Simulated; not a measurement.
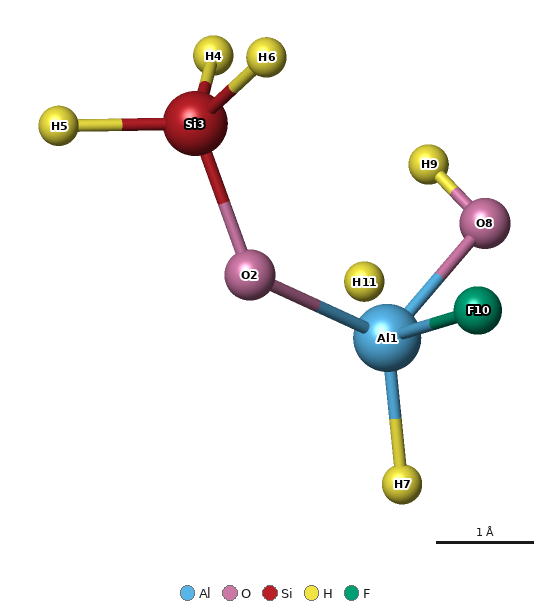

The structure as given in the input (ball-and-stick view, seen at a tilt; atoms are numbered from 1 in the order of the input). Sticks mark near contacts. Bond lengths as drawn: Al–F 1.99 Å, Al–H 1.56 Å, Al–O 1.78 to 2.13 Å, H–O 1.01 Å, H–Si 1.46 Å and O–Si 1.68 Å.

Geometry relaxation, with input and output: AlSiH$_{6}$O$_{2}$F (part 1 of 2)

System: AlSiH$_{6}$O$_{2}$F.
Method: RKS B3LYP-D4/def2-SVP.

The input holds or restrains some coordinates. It belongs to a series of runs on one base structure; here: pulled along the bonds that form and break, towards end A. Figures and captions count atoms from 1; the log counts them from 0 in places.

**The input**
```yaml
crystal:
  periodic: [false, false, false]
  atoms:
    - { symbol: Al, position_ang: [0.0, 0.0, 0.0] }
    - { symbol: O, position_ang: [0.0, 0.0, 2.13] }
    - { symbol: Si, position_ang: [-1.3147, -0.4067, 3.0936] }
    - { symbol: H, position_ang: [-2.239, -1.2403, 2.3304] }
    - { symbol: H, position_ang: [-0.8506, -1.1432, 4.2657] }
    - { symbol: H, position_ang: [-1.9987, 0.8095, 3.5233] }
    - { symbol: H, position_ang: [1.351, 0.0, -0.78] }
    - { symbol: O, position_ang: [-1.5415, 0.0, -0.89] }
    - { symbol: H, position_ang: [-2.0512, -0.8467, -0.6815] }
    - { symbol: F, position_ang: [-0.2489, 1.872, 0.6275] }
    - { symbol: H, position_ang: [-0.1654, 1.2439, 1.7062] }
basis:
  gaussian: { orbitals: def2-SVP }
hamiltonian:
  xc: b3lyp
  dispersion: d4
relax:
  f_tol: 0.15
  max_steps: 25
  restrain:
    - { distance: [0, 9], at: 2.89, k: 30.0 }
    - { distance: [10, 1], at: 2.21, k: 30.0 }
    - { distance: [0, 1], at: 1.78, k: 30.0 }
    - { distance: [10, 9], at: 0.92, k: 30.0 }
```

Run on 4 threads of Arm Neoverse V2, 24 GiB of memory available, shared host.

Launch command:
```bash
dft run input.yaml --threads 4 --pin off --max-ram 5120MiB --backend cpu --events-out ev --progress --plain --runs-dir out
```

**The program's output**
```
The last accepted step is kept in [file] (removed where the run ends without a failure and the disk answers)
Engine: dft, aarch64-unknown-linux-gnu
Functional definition: B3LYP
  parameter a0 = 0.2
  parameter ax = 0.72
  parameter ac = 0.81
  exchange = (1 - a0 - ax)*slater_x + ax*b88_x + a0*exact_x
  correlation = (1 - ac)*vwn_rpa_c + ac*lyp_c
1082 factors; integrals over basis functions are off by at most 3.8e-4 eV
mean field evaluation 1: about -21367.9449 eV, gradient 7.4e1 eV
mean field evaluation 2: about -21331.5666 eV, gradient 1.5e2 eV
mean field evaluation 4: about -21377.4476 eV, gradient 1.2e1 eV
mean field evaluation 8: about -21377.6820 eV, gradient 1.6e-1 eV
mean field -21377.68204221 eV, -785.6153247379 hartree, gradient 3.8e-5 eV, S^2 0.000000; 0 other end points of the search recorded, 0 dependent functions left out
the calculation of the forces begins
reference -21377.68233048 eV, -785.6153353315 hartree; 29, 29 occupied and 79, 79 virtual orbitals, 1082 factors
relax step   1: F+E_penalty+E_count = -21378.01924874 eV  Δ(F+E_penalty+E_count) = +0.000e0 eV  max|allowed force component| = 2.847e0 eV/Å  E_restraint = 27.39341838 eV  max|allowed force component, restraints' pulls added| = 2.915e1 eV/Å  Δτ_max = 0.0000 Å  (25 SCF iters, accepted)
  distance Al 0 - F 9 = 1.9900 Å
  distance H 10 - O 1 = 1.3245 Å
  distance Al 0 - O 1 = 2.1300 Å
  distance H 10 - F 9 = 1.2510 Å
these checks for a lower state are left out or cut short: starts, cluster_reference, orbital_swaps, neighbouring_geometries, increment
1082 factors; integrals over basis functions are off by at most 6.5e-4 eV
mean field evaluation 16: about -21376.5848 eV, gradient 1.6e1 eV
mean field -21377.55027065 eV, -785.6104822225 hartree, gradient 8.7e-5 eV, S^2 0.000000; 0 other end points of the search recorded, 0 dependent functions left out
[... from here on the field's lines of each further geometry are left out, up to the last ...]
relax step   2: F+E_penalty+E_count = -21377.88823558 eV  Δ(F+E_penalty+E_count) = +1.310e-1 eV  max|allowed force component| = 2.462e0 eV/Å  E_restraint = 11.48916952 eV  max|allowed force component, restraints' pulls added| = 2.043e1 eV/Å  Δτ_max = 0.1969 Å  (31 SCF iters, accepted)
relax step   3: F+E_penalty+E_count = -21377.96536317 eV  Δ(F+E_penalty+E_count) = -7.713e-2 eV  max|allowed force component| = 2.011e0 eV/Å  E_restraint = 2.95783553 eV  max|allowed force component, restraints' pulls added| = 9.167e0 eV/Å  Δτ_max = 0.1947 Å  (31 SCF iters, accepted)
relax step   4: F+E_penalty+E_count = -21378.13492554 eV  Δ(F+E_penalty+E_count) = -1.696e-1 eV  max|allowed force component| = 1.723e0 eV/Å  E_restraint = 0.07327929 eV  max|allowed force component, restraints' pulls added| = 2.715e0 eV/Å  Δτ_max = 0.1913 Å  (30 SCF iters, accepted)
relax step   5: F+E_penalty+E_count = -21378.48414859 eV  Δ(F+E_penalty+E_count) = -3.492e-1 eV  max|allowed force component| = 7.883e-1 eV/Å  E_restraint = 0.00961276 eV  max|allowed force component, restraints' pulls added| = 7.883e-1 eV/Å  Δτ_max = 0.1946 Å  (28 SCF iters, accepted)
relax step   6: F+E_penalty+E_count = -21378.55762911 eV  Δ(F+E_penalty+E_count) = -7.348e-2 eV  max|allowed force component| = 9.443e-1 eV/Å  E_restraint = 0.02393772 eV  max|allowed force component, restraints' pulls added| = 1.180e0 eV/Å  Δτ_max = 0.1949 Å  (28 SCF iters, accepted)
relax step   7: F+E_penalty+E_count = -21378.60655143 eV  Δ(F+E_penalty+E_count) = -4.892e-2 eV  max|allowed force component| = 9.002e-1 eV/Å  E_restraint = 0.01083735 eV  max|allowed force component, restraints' pulls added| = 9.002e-1 eV/Å  Δτ_max = 0.0803 Å  (28 SCF iters, accepted)
relax step   8: F+E_penalty+E_count = -21378.69861400 eV  Δ(F+E_penalty+E_count) = -9.206e-2 eV  max|allowed force component| = 8.757e-1 eV/Å  E_restraint = 0.01075785 eV  max|allowed force component, restraints' pulls added| = 3.058e-1 eV/Å  Δτ_max = 0.2000 Å  (27 SCF iters, accepted)
relax step   9: F+E_penalty+E_count = -21378.72336802 eV  Δ(F+E_penalty+E_count) = -2.475e-2 eV  max|allowed force component| = 8.361e-1 eV/Å  E_restraint = 0.00958720 eV  max|allowed force component, restraints' pulls added| = 1.607e-1 eV/Å  Δτ_max = 0.1998 Å  (27 SCF iters, accepted)
relax step  10: F+E_penalty+E_count = -21378.72910663 eV  Δ(F+E_penalty+E_count) = -5.739e-3 eV  max|allowed force component| = 7.692e-1 eV/Å  E_restraint = 0.01144326 eV  max|allowed force component, restraints' pulls added| = 1.711e-1 eV/Å  Δτ_max = 0.0551 Å  (25 SCF iters, accepted)
relax step  11: F+E_penalty+E_count = -21378.69848713 eV  Δ(F+E_penalty+E_count) = +3.062e-2 eV  max|allowed force component| = 1.623e0 eV/Å  E_restraint = 0.00797070 eV  max|allowed force component, restraints' pulls added| = 1.623e0 eV/Å  Δτ_max = 0.1952 Å  (28 SCF iters, rejected (line search))
relax step  12: F+E_penalty+E_count = -21378.73660453 eV  Δ(F+E_penalty+E_count) = -7.498e-3 eV  max|allowed force component| = 7.567e-1 eV/Å  E_restraint = 0.01114548 eV  max|allowed force component, restraints' pulls added| = 5.201e-2 eV/Å  Δτ_max = 0.0973 Å  (25 SCF iters, accepted)
relax step  13: F+E_penalty+E_count = -21378.73716521 eV  Δ(F+E_penalty+E_count) = -5.607e-4 eV  max|allowed force component| = 7.566e-1 eV/Å  E_restraint = 0.01273020 eV  max|allowed force component, restraints' pulls added| = 7.030e-1 eV/Å  Δτ_max = 0.0975 Å  (28 SCF iters, rejected (line search))
relax step  14: F+E_penalty+E_count = -21378.73939723 eV  Δ(F+E_penalty+E_count) = -2.793e-3 eV  max|allowed force component| = 7.344e-1 eV/Å  E_restraint = 0.01137989 eV  max|allowed force component, restraints' pulls added| = 1.546e-1 eV/Å  Δτ_max = 0.0482 Å  (24 SCF iters, accepted)
relax step  15: F+E_penalty+E_count = -21378.73983811 eV  Δ(F+E_penalty+E_count) = -4.409e-4 eV  max|allowed force component| = 7.241e-1 eV/Å  E_restraint = 0.01106012 eV  max|allowed force component, restraints' pulls added| = 2.249e-1 eV/Å  Δτ_max = 0.0475 Å  (26 SCF iters, accepted)
relax step  16: F+E_penalty+E_count = -21378.74073765 eV  Δ(F+E_penalty+E_count) = -8.995e-4 eV  max|allowed force component| = 7.097e-1 eV/Å  E_restraint = 0.00994804 eV  max|allowed force component, restraints' pulls added| = 2.370e-1 eV/Å  Δτ_max = 0.0717 Å  (25 SCF iters, accepted)
relax step  17: F+E_penalty+E_count = -21378.74203127 eV  Δ(F+E_penalty+E_count) = -1.294e-3 eV  max|allowed force component| = 7.016e-1 eV/Å  E_restraint = 0.01068712 eV  max|allowed force component, restraints' pulls added| = 1.748e-1 eV/Å  Δτ_max = 0.0333 Å  (25 SCF iters, accepted)
the calculation of the forces begins
reference -21378.42671605 eV, -785.6426909966 hartree; 29, 29 occupied and 79, 79 virtual orbitals, 1082 factors
relax step  18: F+E_penalty+E_count = -21378.74315370 eV  Δ(F+E_penalty+E_count) = -1.122e-3 eV  max|allowed force component| = 7.280e-1 eV/Å  E_restraint = 0.01109725 eV  max|allowed force component, restraints' pulls added| = 1.177e-1 eV/Å  Δτ_max = 0.0252 Å  (26 SCF iters, accepted)
  distance Al 0 - F 9 = 2.8786 Å
  distance H 10 - O 1 = 2.2037 Å
  distance Al 0 - O 1 = 1.7584 Å
  distance H 10 - F 9 = 0.9301 Å
1082 factors; integrals over basis functions are off by at most 9.3e-4 eV
mean field evaluation 128: about -21378.4264 eV, gradient 1.3e-1 eV
```

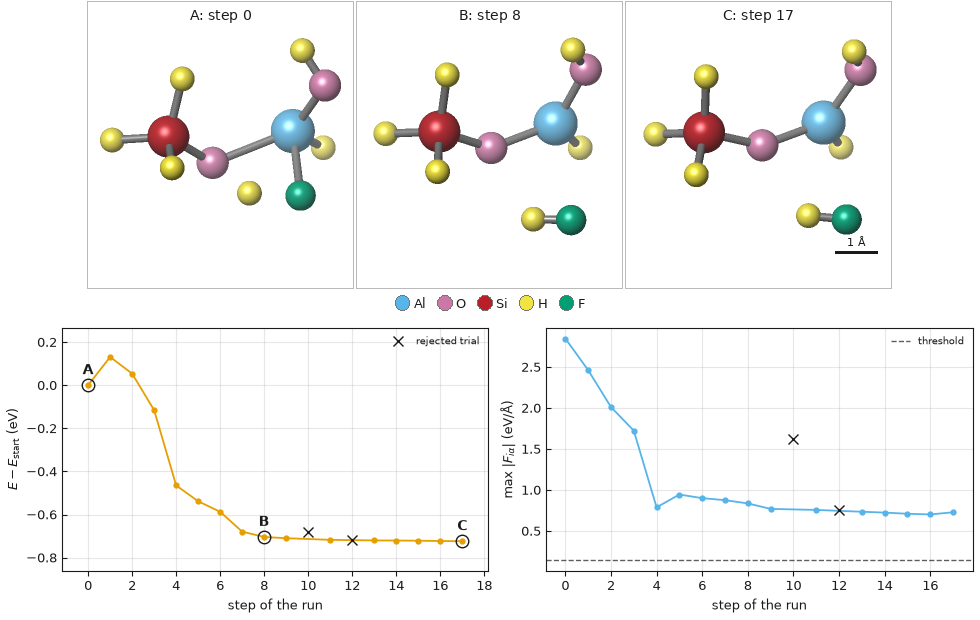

Frames of the restrained relaxation (ball-and-stick view, seen at a tilt) above the curves, on which the letters mark them (the first geometry is step 0 here and step 1 in the log).

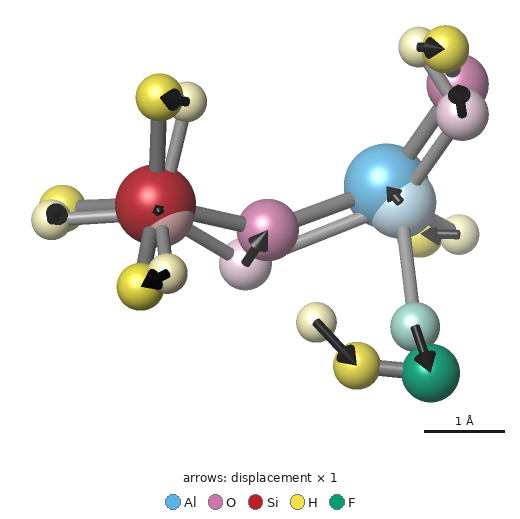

Start (faint) and end (solid) with the displacements as black arrows, at true length (ball-and-stick view, seen at a tilt). The two geometries are laid on each other by the best rigid fit. The atom that moves furthest after the best rigid fit is H11 (0.87 Å). By element the largest moves are H 0.87 Å, O 0.69 Å, F 0.67 Å, Al 0.28 Å, Si 0.13 Å. Among the contacts that change: Al1–F10 1.990 → 2.879 Å, Al1–O2 2.130 → 1.758 Å, F10–H11 1.251 → 0.930 Å, Al1–O8 1.780 → 1.697 Å. New bonds form: F10–H11 (1.25 → 0.93 Å). Bonds break: Al1–F10 (1.99 → 2.88 Å). Among the angles that change: Al1–O2–Si3 125.0° → 150.6°, Al1–O8–H9 109.5° → 127.3°. The energy falls by 0.724 eV in 17 geometry steps. Largest force component: 2.8 eV/Å at the start, 0.73 eV/Å at the end. The line search rejected the trial steps at points 10, 12 (counted from 0) and went back. (Atoms are counted from 1 in the order of the input.)

```
mean field -21378.42642601 eV, -785.6426803378 hartree, gradient 8.0e-5 eV, S^2 0.000000; 1 other end points of the search recorded, 0 dependent functions left out
the calculation of the forces begins
reference -21378.42671605 eV, -785.6426909966 hartree; 29, 29 occupied and 79, 79 virtual orbitals, 1082 factors
Total energy: -21378.74344374 eV, -785.6543305245 hartree
Atom 0 at    -0.029885    -0.267674     0.070766 Å, force    -0.141610     0.415886     0.727961 eV/Å
Atom 1 at    -0.437872    -0.090200     1.771911 Å, force     0.103443     0.110708    -0.678610 eV/Å
Atom 2 at    -1.331654    -0.531716     3.096740 Å, force     0.024344    -0.000075    -0.001581 eV/Å
Atom 3 at    -2.565616    -1.269884     2.683322 Å, force     0.016086     0.003334     0.012475 eV/Å
Atom 4 at    -0.531941    -1.403322     4.008026 Å, force    -0.022681     0.018065    -0.025478 eV/Å
Atom 5 at    -1.742509     0.696761     3.843059 Å, force     0.014965    -0.021146    -0.016216 eV/Å
Atom 6 at     1.469358    -0.268562    -0.357122 Å, force     0.004923    -0.013686    -0.005166 eV/Å
Atom 7 at    -1.230910    -0.593414    -1.082390 Å, force    -0.065703     0.007014     0.082712 eV/Å
Atom 8 at    -2.182889    -0.611626    -0.943499 Å, force     0.062193    -0.000164    -0.038983 eV/Å
Atom 9 at    -0.194862     2.534274     0.709805 Å, force     0.019154    -0.248394    -0.226533 eV/Å
Atom 10 at    -0.280219     2.093862     1.524583 Å, force    -0.015114    -0.271543     0.169419 eV/Å
Dipole moment:    -0.288133    -0.148850     0.322211 e Å
```

**Trajectory as extended XYZ (Å, eV, eV/Å), 18 frames, from step=1 to step=18**
```
11
Properties=species:S:1:pos:R:3:forces:R:3 step=1 energy=-21378.01925
Al    0.0000    0.0000    0.0000   -1.3091   2.8469   0.7218
O     0.0000    0.0000    2.1300   -0.3470   1.5869  -2.6356
Si   -1.3147   -0.4067    3.0936    0.2744  -0.0965   0.1337
H    -2.2390   -1.2403    2.3304   -0.4161  -0.3800  -0.3471
H    -0.8506   -1.1432    4.2657    0.1785  -0.2982   0.4153
H    -1.9987    0.8095    3.5233   -0.2679   0.4865   0.1448
H     1.3510    0.0000   -0.7800    0.2109  -0.5350   0.2842
O    -1.5415    0.0000   -0.8900    0.1962  -2.6538   1.5994
H    -2.0512   -0.8467   -0.6815    0.6025   1.6089  -0.6925
F    -0.2489    1.8720    0.6275    0.5337  -1.7847   1.2669
H    -0.1654    1.2439    1.7062    0.3438  -0.7810  -0.8908
11
Properties=species:S:1:pos:R:3:forces:R:3 step=2 energy=-21377.88824
Al    0.0060   -0.1406    0.0429   -1.0400   2.2384   1.2453
O     0.0077   -0.1476    2.0539   -0.6721   0.8787  -2.4439
Si   -1.3074   -0.4138    3.0895    0.6995  -0.3487  -0.5742
H    -2.2462   -1.2457    2.3283   -0.5164  -0.2966  -0.1297
H    -0.8481   -1.1480    4.2712    0.1335  -0.1862   0.3873
H    -1.9974    0.8148    3.5220   -0.0074   0.3750  -0.0054
H     1.3518   -0.0133   -0.7716   -0.0128  -0.4399   0.3936
O    -1.5238   -0.0280   -0.8646    0.8240  -1.7627   1.3727
H    -2.0554   -0.8397   -0.6897    0.0662   0.8181  -0.4022
F    -0.2649    2.0311    0.7251    0.4749  -2.4617   2.3510
H    -0.1815    1.4192    1.6181    0.0505   1.1855  -2.1944
```

Cost: the B3LYP-D4/def2-SVP relaxation behind this (11 atoms in its input) took 30 s (wall time) on 4 threads of Arm Neoverse V2. The machine was shared, and the program was a development build.
